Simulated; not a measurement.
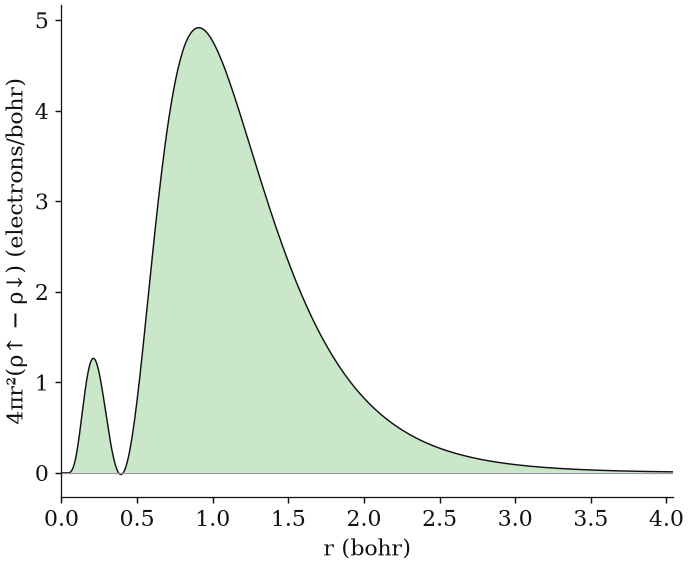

The berkelium ion Bk²⁺; electrons: [Rn] 5f9 (high spin). Method: scalar-relativistic Kohn-Sham, PBEsol, spin-polarised, spherical densities, point nucleus; computed with the in-house radial solver.

The plot shows the radial spin density.

> Read the plot.

The curve integrates to 5 unpaired electrons, held by 5f (+5). Its largest value, 4.92 electrons/bohr, lies near r = 0.91 bohr. Regions of the opposite sign are negligible.

The run behind this took 0.73 s on one thread (processor not recorded).
